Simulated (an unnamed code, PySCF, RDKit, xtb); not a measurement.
# Which structure has the formula BSiN2H5?

Task: start from the formula BSiN2H5, draw up candidate structures, narrow them down in stages, and characterise the one that lies lowest at 298.15 K.

Plan: many cheap relaxations first (GFN2-xTB), then density-functional screening, relaxation at PBE0-D3(BJ)/def2-SVP, vibrations and a final energy. The numbers are computed, not measured.

4 further runs of the same task are left out: 4 set aside as unsound or not needed.

**1. Candidates**

All bonding patterns within simple valence rules are listed by program: one Lewis structure each, at most two rings and one unusual centre or charged pair. O–O, O–halogen and N–halogen bonds and N–N–N chains are not drawn. That gives 104 candidates, of which 5 could not be built in three dimensions.

c009 B/N=[SiH]\N; c019 N[Si]#[B-][NH3+]; c030 [SiH3]B1NN1; c043 N[N@]1B[SiH2]1; c063 N#[B-][NH2+][SiH3]; c069 [BH3-][N@@H+]1N=[SiH]1; c083 B/[SiH]=[NH+]\[NH-]; c107 N#[Si][BH2-][NH3+]; c123 B[N@]1N[SiH2]1; c124 B/[SiH]=N/N; c128 N=[BH-][NH+]=[SiH2]; c138 N1[B@@H-]2[SiH2][N@H+]12; c182 N[Si]1=[BH-][NH2+]1; c186 B/N=[SiH]/N; c188 N=[N+]1[BH2-][SiH2]1; c194 [NH-]/[NH+]=B/[SiH3]; c201 B[N+](=[N-])[SiH3]; c215 [SiH2]=[N+]1[BH2-]N1; c227 [SiH3][B-]1=N[NH2+]1; c230 N/N=B\[SiH3]; c234 NBN=[SiH2]; c243 [N-]=[NH+]B[SiH3]; c259 BN[SiH]=N; c263 B[SiH2][NH+]=[N-]; c281 [NH3+][N-]B=[SiH2]; c284 [BH2-]1N=[SiH][NH2+]1; c286 N=[B-]1[NH2+][SiH2]1; c313 N1[B@@H-]2[NH2+][Si@H]12; c317 N=NB[SiH3]; c341 B[N-][NH+]=[SiH2]; c344 B=[SiH][N-][NH3+]; c373 B[N+]([NH-])=[SiH2]; c376 B1[NH2+][N-][SiH2]1; c380 [BH3-][N+]#[Si]N; c391 B=[Si](N)N; c398 [NH2+]1[B@@H-]2[SiH2][N@]12; c399 N[Si@@H]1BN1; c402 B[N@@H+]1[N-][SiH2]1; c407 [BH-]1=N[SiH2][NH2+]1; c446 [BH2-]1N[SiH]=[NH+]1; and 59 more.

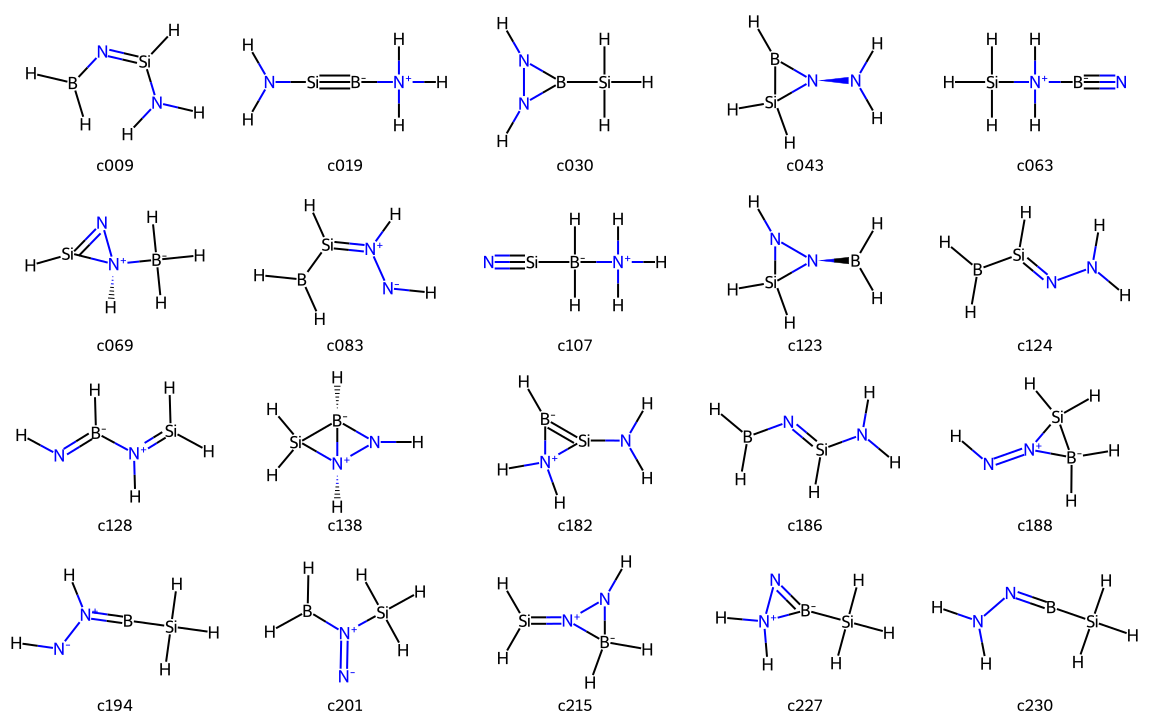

Structural formulas of the candidates (the first 20).

Candidates are built by distance geometry, with a force field where one applies, in up to four conformers (letters a to d). 5 starts with atoms placed at random are added, to find patterns that the rules miss.

**2. Cheap relaxation of all starts**

All 117 starts are relaxed the same way. One of them, c399a (enumerated, embedded by distance geometry and UFF), in full:

Input file start.xyz:

```xyz
9
c399a
B     -0.347201    -1.860046    -1.553029
N     -0.419743     0.315717     0.670808
N     -0.632389    -2.426319    -0.159914
Si     0.444908    -1.104107     0.055451
H      0.326997     1.097483     0.876813
H     -0.845579     0.054576     1.626158
H      1.560467    -1.671404     0.901229
H     -0.584992    -1.795394    -2.766192
H     -1.652717    -2.083044     0.068315
```

Run with:

```
$ xtb start.xyz --gfn 2 --opt
```

Log (excerpt; [...] marks lines left out):

```text
* xtb version 6.7.1
[...]
          :  # basis functions                  27          :
[...]
          :  # electrons                        22          :
[...]
          :  Hamiltonian                  GFN2-xTB          :
[...]
          :  net charge                          0          :
          :  unpaired electrons                  0          :
[...]
   *** convergence criteria satisfied after 14 iterations ***
[...]
   *** GEOMETRY OPTIMIZATION CONVERGED AFTER 21 ITERATIONS ***
[...]
   *** convergence criteria satisfied after 3 iterations ***
[...]
         ::                     SUMMARY                     ::
         :::::::::::::::::::::::::::::::::::::::::::::::::::::
         :: total energy             -11.347278898172 Eh    ::
         :: gradient norm              0.000834766487 Eh/a0 ::
         :: HOMO-LUMO gap              3.805300167382 eV    ::
         ::.................................................::
         :: SCC energy               -11.488595715594 Eh    ::
         :: -> isotropic ES            0.052463345332 Eh    ::
         :: -> anisotropic ES          0.003579985514 Eh    ::
         :: -> anisotropic XC          0.001985548885 Eh    ::
         :: -> dispersion             -0.004359766117 Eh    ::
         :: repulsion energy           0.141316817422 Eh    ::
         :: add. restraining           0.000000000000 Eh    ::
         :: total charge              -0.000000000000 e     ::
         :::::::::::::::::::::::::::::::::::::::::::::::::::::
[...]
        11        2.0000           -0.3292953              -8.9606 (HOMO)
        12                         -0.1894531              -5.1553 (LUMO)
[...]
          | TOTAL ENERGY              -11.347278898172 Eh   |
          | GRADIENT NORM               0.000834766487 Eh/α |
          | HOMO-LUMO GAP               3.805300167382 eV   |
           -------------------------------------------------
[...]
```

**3. Distinct minima at GFN2-xTB**

111 of the 117 relaxations converged; 15 ended on a minimum already found. 96 distinct structures remain, the lowest 22 here:

```
label             start            SMILES after     spin  energy (kcal/mol)           note
c795a             drawn  [BH]1[NH][SiH2][NH]1 ‡  singlet                0.0               
 c496  random and drawn              B=N[SiH2]N  singlet                6.3               
c234a             drawn              NBN=[SiH2]  singlet                9.7               
c234b             drawn              NBN=[SiH2]  singlet               10.1               
c259b             drawn               BN[SiH]=N  singlet               13.8               
c259a             drawn               BN[SiH]=N  singlet               13.8               
c009a             drawn             B/N=[SiH]\N  singlet               16.2               
c186a             drawn             B/N=[SiH]/N  singlet               17.9               
c923a             drawn    [BH2][NH][Si][NH2] ‡  singlet               26.2  bonds changed
c912a             drawn    [NH2][BH][NH][SiH] ‡  singlet               29.7  bonds changed
c446a             drawn  [BH2]1[NH][SiH][NH]1 ‡  singlet               30.5               
c313a             drawn    [NH2][BH][NH][SiH] ‡  singlet               31.7  bonds changed
c407a             drawn  [BH]1[N][SiH2][NH2]1 ‡  singlet               31.9               
c467a             drawn              B=NN[SiH3]  singlet               35.8               
c286a             drawn              N=B[SiH2]N  singlet               36.2  bonds changed
c069a             drawn              BNN=[SiH2]  singlet               36.5  bonds changed
c955a             drawn               N=[SiH]BN  singlet               38.4               
c742a             drawn              BNN=[SiH2]  singlet               40.4               
 c978  random and drawn             NB1N[SiH2]1  singlet               40.5               
c373a             drawn             BN1N[SiH2]1  singlet               41.0  bonds changed
c632a             drawn             [SiH3]N1BN1  singlet               45.2               
c946a             drawn            B=N.N=[SiH2]  singlet               45.4     fell apart
```

‡ marks the bonded skeleton alone, with all bonds drawn single: no Lewis structure was assigned that passes a check against the bond lengths.

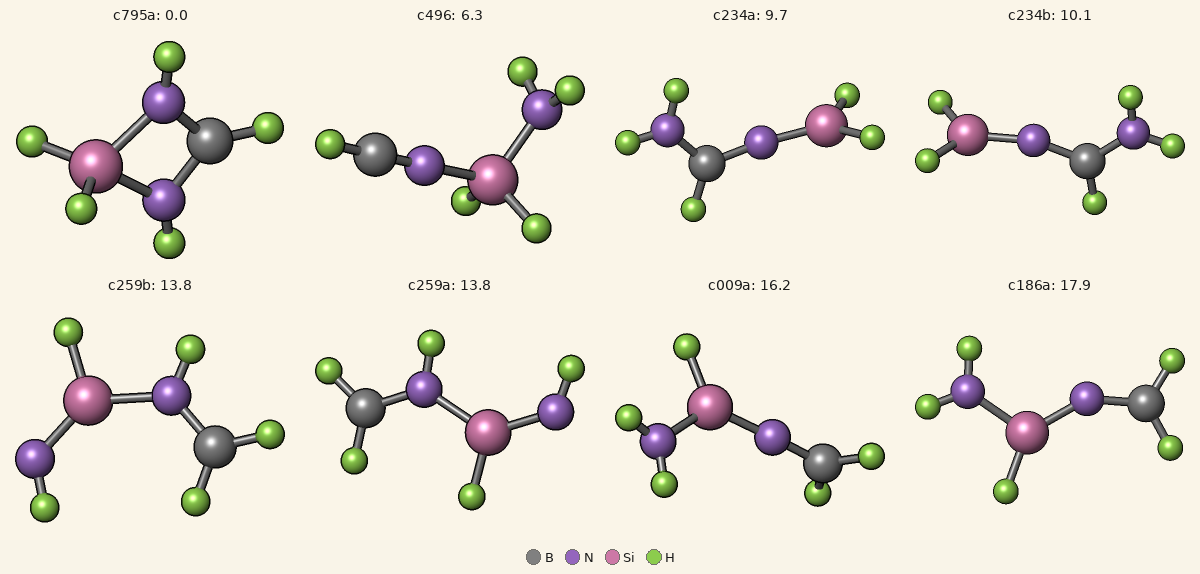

The 8 lowest minima that did not fall apart, with their GFN2-xTB energies in kcal/mol.

**4. Second filter: single points**

A choice of the minima (the low ones first, few conformers of a pattern, up to a cap) and the lowest that fell apart get a single point at r2SCAN-D4/def2-SVP on the tight-binding geometry, and one at HF/STO-3G for comparison. The lowest singlets are also tried as triplets at the same geometry (label ending in t). The first, c795a:

Input file input.yaml:

```yaml
crystal:
  periodic: [false, false, false]
  atoms:
    - {symbol: B, position_ang: [-0.906479, -1.346268, 0.921301]}
    - {symbol: "N", position_ang: [-0.571268, -0.065079, 0.376460]}
    - {symbol: N, position_ang: [-0.208567, -2.177561, -0.012689]}
    - {symbol: Si, position_ang: [0.367358, -0.791393, -0.903148]}
    - {symbol: H, position_ang: [-1.553758, -1.627978, 1.846654]}
    - {symbol: H, position_ang: [-0.813412, 0.872826, 0.634405]}
    - {symbol: H, position_ang: [-0.196870, -0.643949, -2.241141]}
    - {symbol: H, position_ang: [1.805586, -0.558323, -0.817882]}
    - {symbol: H, position_ang: [-0.092722, -3.169995, -0.091878]}
basis:
  gaussian:
    orbitals: def2-SVP
hamiltonian:
  xc: {name: r2SCAN}
  dispersion: d4
scf:
  lower_state_search: "off"
```

Run with:

```
$ dft run input.yaml --threads 2 --pin off --max-ram 4350MiB --events-out events.jsonl --progress --plain --runs-dir runs
```

Log (excerpt; [...] marks lines left out):

```text
Warning: RAYON_NUM_THREADS=2 ignored (pool sized by the plan → 2); use --threads N
Functional definition: r2SCAN
  name "r2SCAN"
[...]
984 factors; their error is unknown
[...]
mean field -11609.36673532 eV, -426.6363584115 hartree, gradient 2.6e-6 eV, S^2 0.000000; 0 other end points of the search recorded, 0 dependent functions left out
reference -11609.36674526 eV, -426.6363587768 hartree; 19, 19 occupied and 66, 66 virtual orbitals, 984 factors
Total energy: -11609.40725975 eV, -426.6378476570 hartree
Checks for a lower state left out: stability, starts, cluster_reference, orbital_swaps, neighbouring_geometries, increment
```

Run time: 2.1 s. Hardware: 2 threads of AMD EPYC 7B13 (Zen 3), shared host.

Relative energies in kcal/mol, each column from its lowest structure that stays in one piece:

```
 label                  SMILES     spin  GFN2-xTB  HF/STO-3G  r2SCAN-D4/def2-SVP
 c795a  [BH]1[NH][SiH2][NH]1 ‡  singlet       0.0        0.0                 0.0
  c496              B=N[SiH2]N  singlet       6.3       26.2                17.5
 c912a    [NH2][BH][NH][SiH] ‡  singlet      29.7       23.0                20.6
 c923a    [BH2][NH][Si][NH2] ‡  singlet      26.2       20.7                23.7
 c234a              NBN=[SiH2]  singlet       9.7       63.1                29.1
 c234b              NBN=[SiH2]  singlet      10.1       65.2                31.0
 c009a             B/N=[SiH]\N  singlet      16.2       75.1                37.5
 c259a               BN[SiH]=N  singlet      13.8       77.1                43.0
 c259b               BN[SiH]=N  singlet      13.8       77.3                44.4
 c186a             B/N=[SiH]/N  singlet      17.9       87.6                46.7
c912at    [NH2][BH][NH][SiH] ‡  triplet         –          –                62.0
 c946a            B=N.N=[SiH2]  singlet      45.4      140.0                87.7
c795at  [BH]1[NH][SiH2][NH]1 ‡  triplet         –          –               116.7
 c496t              B=N[SiH2]N  triplet         –          –               145.3
```

‡ marks the bonded skeleton alone, with all bonds drawn single: no Lewis structure was assigned that passes a check against the bond lengths.

**5. Refinement at PBE0-D3(BJ)/def2-SVP**

3 candidates are relaxed at PBE0-D3(BJ)/def2-SVP (chosen among the lowest in one piece). The first, c795a:

Changes to input.yaml since step 4:

```diff
@@ -16,5 +16,7 @@
 hamiltonian:
-  xc: {name: r2SCAN}
-  dispersion: d4
+  xc: pbe0
+  dispersion: d3bj
 scf:
   lower_state_search: "off"
+relax:
+  f_tol: 0.003
```

Run with:

```
$ dft run input.yaml --threads 2 --pin off --max-ram 4350MiB --events-out events.jsonl --progress --plain --runs-dir runs
```

Log (excerpt; [...] marks lines left out):

```text
Warning: RAYON_NUM_THREADS=2 ignored (pool sized by the plan → 2); use --threads N
[...]
Functional definition: PBE0
  name "PBE0"
[...]
925 factors; integrals over basis functions are off by at most 5.5e-4 eV
[...]
mean field -11604.52828190 eV, -426.4585485280 hartree, gradient 8.1e-6 eV, S^2 0.000000; 0 other end points of the search recorded, 0 dependent functions left out
[...]
Atom 5 at    -0.848738     0.888179     0.691916 Å, force     0.000103     0.000247     0.000162 eV/Å
Atom 6 at    -0.143089    -0.631314    -2.280664 Å, force    -0.000146    -0.000133    -0.000123 eV/Å
Atom 7 at     1.823037    -0.539825    -0.879902 Å, force     0.000117     0.000109     0.000137 eV/Å
Atom 8 at    -0.125674    -3.215348    -0.051087 Å, force    -0.000056    -0.000204    -0.000133 eV/Å
Dipole moment:     0.073740     0.032107    -0.105556 e Å
Checks for a lower state left out: stability, starts, cluster_reference, orbital_swaps, neighbouring_geometries, increment
```

It took 7.8 s on 2 threads of AMD EPYC 7B13 (Zen 3), shared host.

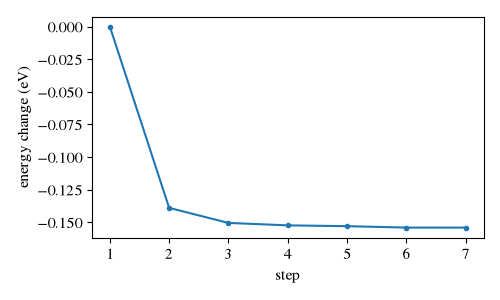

Energy along the run, all evaluated steps.

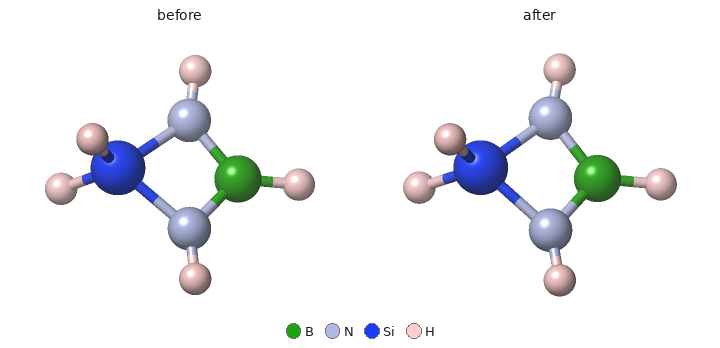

Before and after, at one scale.

After the run. Bond lengths: B1–N2 1.441 Å, B1–N3 1.441 Å, N2–Si4 1.745 Å, N3–Si4 1.745 Å, B1–H5 1.208 Å, N2–H6 1.006 Å, Si4–H7 1.494 Å, Si4–H8 1.494 Å, N3–H9 1.006 Å. Some angles: B1–N2–Si4 88.4°, N2–B1–N3 102.8°, B1–N3–Si4 88.4°, N2–Si4–N3 80.4°, B1–N2–H6 131.3°, Si4–N2–H6 140.3°, N2–B1–H5 128.6°, N3–B1–H5 128.6°, B1–N3–H9 131.3°, Si4–N3–H9 140.3°.

**6. After refinement**

```
label     spin  r2SCAN-D4/def2-SVP (kcal/mol)  PBE0-D3(BJ)/def2-SVP, relaxed (kcal/mol)   time
c795a  singlet                            0.0                                       0.0  7.8 s
c912a  singlet                           20.6                                      21.3    9 s
 c496  singlet                           17.5                                      22.3  7.8 s
```

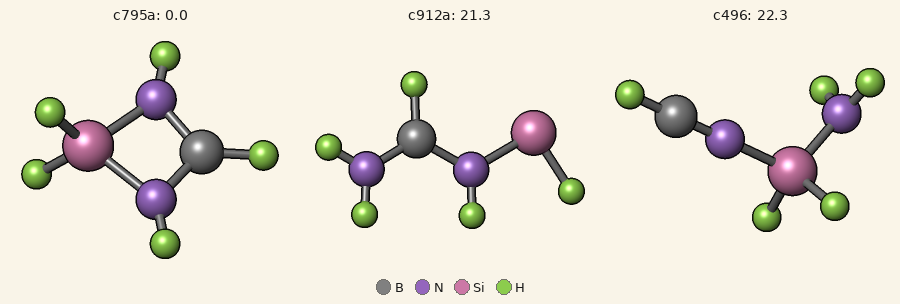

The relaxed structures, with energies at PBE0-D3(BJ)/def2-SVP in kcal/mol.

**7. Are they minima? Harmonic frequencies**

The lowest few in one piece go on as finalists. Harmonic vibrations at PBE0-D3(BJ)/def2-SVP test each finalist and give the zero-point energy and the thermal terms. The first, c795a:

Input file input.yaml:

```yaml
crystal:
  periodic: [false, false, false]
  atoms:
    - {symbol: B, position_ang: [-0.888570, -1.338394, 0.895273]}
    - {symbol: N, position_ang: [-0.581414, -0.029083, 0.378297]}
    - {symbol: N, position_ang: [-0.197427, -2.212887, -0.017686]}
    - {symbol: Si, position_ang: [0.351170, -0.798449, -0.880289]}
    - {symbol: H, position_ang: [-1.559428, -1.630600, 1.856224]}
    - {symbol: H, position_ang: [-0.848738, 0.888179, 0.691916]}
    - {symbol: H, position_ang: [-0.143089, -0.631314, -2.280664]}
    - {symbol: H, position_ang: [1.823037, -0.539825, -0.879902]}
    - {symbol: H, position_ang: [-0.125674, -3.215348, -0.051087]}
basis:
  gaussian:
    orbitals: def2-SVP
hamiltonian:
  xc: pbe0
  dispersion: d3bj
scf:
  lower_state_search: "off"
phonons: {}
```

Run with:

```
$ dft run input.yaml --threads 2 --pin off --max-ram 4350MiB --events-out events.jsonl --progress --plain --runs-dir runs
```

Log (excerpt; [...] marks lines left out):

```text
Warning: RAYON_NUM_THREADS=2 ignored (pool sized by the plan → 2); use --threads N
[... 2 set-up lines as earlier in the session ...]
[...]
929 factors; integrals over basis functions are off by at most 5.4e-4 eV
[...]
mean field -11604.68398029 eV, -426.4642703384 hartree, gradient 2.7e-6 eV, S^2 0.000000; 0 other end points of the search recorded, 0 dependent functions left out
[...]
Atom 7 at     1.823037    -0.539825    -0.879902 Å, force     0.000113     0.000110     0.000138 eV/Å
Atom 8 at    -0.125674    -3.215348    -0.051087 Å, force    -0.000058    -0.000161    -0.000132 eV/Å
Dipole moment:     0.073740     0.032107    -0.105556 e Å
Vibrations: 205.04 238.48 569.11 590.43 648.34 697.67 735.96 790.49 882.01 887.50 897.73 1001.77 1037.73 1077.75 1244.53 1312.74 2225.89 2232.90 2632.15 3767.20 3767.70 cm⁻¹, zero-point energy 1.701257 eV
Checks for a lower state left out: stability, starts, cluster_reference, orbital_swaps, neighbouring_geometries, increment
```

It took 51 s on 2 threads of AMD EPYC 7B13 (Zen 3), shared host.

**8. Zero-point energy and free-energy terms**

At 298.15 K and 1 atm, ideal gas, rigid rotor and harmonic oscillator:

```
label                  SMILES     spin  point group  lowest mode (cm⁻¹)  zero-point (kcal/mol)  G − E (kcal/mol)
c795a  [BH]1[NH][SiH2][NH]1 ‡  singlet          C2v                 205                   39.2              22.6
c912a    [NH2][BH][NH][SiH] ‡  singlet           Cs                 120                   40.8              23.1
 c496              B=N[SiH2]N  singlet           Cs                 142                   38.1              20.1
```

‡ marks the bonded skeleton alone, with all bonds drawn single: no Lewis structure was assigned that passes a check against the bond lengths.

**9. The final energy**

Each finalist gets a single point at CCSD(T)/def2-TZVP.

c795a, CCSD(T)/def2-TZVP:

Changes to input.yaml since step 7:

```diff
@@ -4,3 +4,3 @@
     - {symbol: B, position_ang: [-0.888570, -1.338394, 0.895273]}
-    - {symbol: N, position_ang: [-0.581414, -0.029083, 0.378297]}
+    - {symbol: "N", position_ang: [-0.581414, -0.029083, 0.378297]}
     - {symbol: N, position_ang: [-0.197427, -2.212887, -0.017686]}
@@ -14,8 +14,5 @@
   gaussian:
-    orbitals: def2-SVP
-hamiltonian:
-  xc: pbe0
-  dispersion: d3bj
-scf:
-  lower_state_search: "off"
-phonons: {}
+    orbitals: def2-TZVP
+correlation:
+  method: ccsd_t
+  frozen_orbitals: {H: 0, "N": 1, Si: 5, B: 1}
```

Run with:

```
$ dft run input.yaml --threads 2 --pin off --max-ram 4350MiB --events-out events.jsonl --progress --plain --runs-dir runs
```

Log (excerpt; [...] marks lines left out):

```text
Warning: RAYON_NUM_THREADS=2 ignored (pool sized by the plan → 2); use --threads N
Functional definition: HF
  name "HF"
[...]
1066 factors; integrals over basis functions are off by at most 1.3e-3 eV
[...]
mean field -11581.00398872 eV, -425.5940466990 hartree, gradient 2.7e-6 eV, S^2 0.000000; 0 other end points of the search recorded, 0 dependent functions left out
8 core orbitals not correlated: weight in the atoms' cores, before any rotation towards them, 1.000 or more for the frozen orbitals, at most 0.000 for the correlated occupied ones
reference -11581.00398872 eV, -425.5940466990 hartree; 11, 11 occupied and 141, 141 virtual orbitals, 1066 factors
second order -16.77039635 eV of doubles, -0.00000000 eV of singles
cycle   1  -17.14708535 eV  change   -3.8e-1 eV  update   8.9e-2
[...]
cycle   9  -17.66871148 eV  change   -2.0e-6 eV  update   8.8e-6
perturbative correction -0.71803741 eV, -0.0263873883 hartree
Total energy: -11599.39073762 eV, -426.2697472579 hartree
```

It took 19 s on 2 threads of AMD EPYC 7B13 (Zen 3), shared host; peak memory 1.3 GiB.

**10. c912a at CCSD(T)/def2-TZVP**

Input file input.yaml:

```yaml
crystal:
  periodic: [false, false, false]
  atoms:
    - {symbol: B, position_ang: [0.268343, -1.092792, 0.464457]}
    - {symbol: N, position_ang: [0.549602, 0.256082, 0.713680]}
    - {symbol: N, position_ang: [-0.727972, -1.515672, -0.492456]}
    - {symbol: Si, position_ang: [-1.094319, -3.186014, -0.818765]}
    - {symbol: H, position_ang: [0.088619, 1.030719, 0.254363]}
    - {symbol: H, position_ang: [1.248270, 0.540929, 1.384925]}
    - {symbol: H, position_ang: [0.879508, -1.943811, 1.070329]}
    - {symbol: H, position_ang: [-1.230110, -0.784054, -0.990727]}
    - {symbol: H, position_ang: [-2.178310, -2.871210, -1.873023]}
basis:
  gaussian: {orbitals: def2-TZVP}
correlation: {method: ccsd_t, frozen_orbitals: {H: 0, "N": 1, Si: 5, B: 1}}
```

Run with:

```
$ dft run input.yaml --threads 2 --pin off --max-ram 4350MiB --events-out events.jsonl --progress --plain --runs-dir runs
```

Log (excerpt; [...] marks lines left out):

```text
Warning: RAYON_NUM_THREADS=2 ignored (pool sized by the plan → 2); use --threads N
[... 2 set-up lines as earlier in the session ...]
[...]
1065 factors; integrals over basis functions are off by at most 1.0e-3 eV
[...]
mean field -11579.94685034 eV, -425.5551975802 hartree, gradient 2.4e-6 eV, S^2 0.000000; 0 other end points of the search recorded, 0 dependent functions left out; unrestricted orbitals would lower it
8 core orbitals not correlated: weight in the atoms' cores, before any rotation towards them, 1.000 or more for the frozen orbitals, at most 0.000 for the correlated occupied ones
reference -11579.94685034 eV, -425.5551975802 hartree; 11, 11 occupied and 141, 141 virtual orbitals, 1065 factors
second order -16.62611179 eV of doubles, -0.00000000 eV of singles
cycle   1  -17.14429165 eV  change   -5.2e-1 eV  update   9.8e-2
[...]
cycle  10  -17.71378163 eV  change    8.5e-6 eV  update   2.3e-5
perturbative correction -0.71275196 eV, -0.0261931515 hartree
Total energy: -11598.37338393 eV, -426.2323601996 hartree
```

Run time: 20 s. Hardware: 2 threads of AMD EPYC 7B13 (Zen 3), shared host; peak memory 1.2 GiB.

For c912a the log finds that unrestricted Hartree-Fock orbitals lie lower, a sign to watch the closed-shell reference there.

(Part 1 of 2 ends here.)
